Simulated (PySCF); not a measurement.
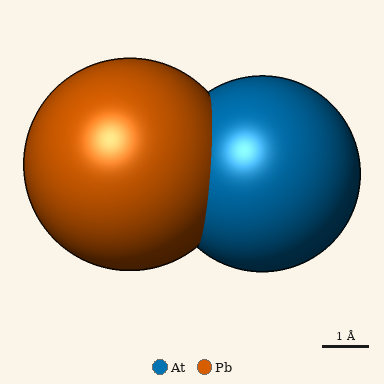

A diatomic species, drawn at its PBE/cc-pVDZ(-PP) (UKS) bond length. The species is neutral and a spin doublet. Singly occupied orbitals: π↑. Program: PySCF 2.14.0; At cc-pVDZ-PP with ECP60, Pb cc-pVDZ-PP with ECP60; scalar-relativistic core potentials.

Give the equilibrium distance, the harmonic wavenumber and the dissociation energy to ground-configuration atoms with CCSD(T)/cc-pVDZ(-PP) (UHF); HF/cc-pVDZ(-PP) (UHF); MP2/cc-pVDZ(-PP) (UHF); PBE/cc-pVDZ(-PP) (UKS); SCS-MP2/cc-pVDZ(-PP) (UHF); TPSS/cc-pVDZ(-PP) (UKS); r2SCAN/cc-pVDZ(-PP) (UKS); r2SCANh/cc-pVDZ(-PP) (UKS).

The species is PbAt.

```
                     level  r_e (Å)  ω_e (cm⁻¹)  D_e (eV)
CCSD(T)/cc-pVDZ(-PP) (UHF)    2.934         137      2.33
     HF/cc-pVDZ(-PP) (UHF)    2.953         133      1.50
    MP2/cc-pVDZ(-PP) (UHF)    2.917         141      2.40
    PBE/cc-pVDZ(-PP) (UKS)    2.924         136      2.93
SCS-MP2/cc-pVDZ(-PP) (UHF)    2.931         138      2.29
   TPSS/cc-pVDZ(-PP) (UKS)    2.923         136      2.90
 r2SCAN/cc-pVDZ(-PP) (UKS)    2.910         139      2.78
r2SCANh/cc-pVDZ(-PP) (UKS)    2.904         140      2.72
```
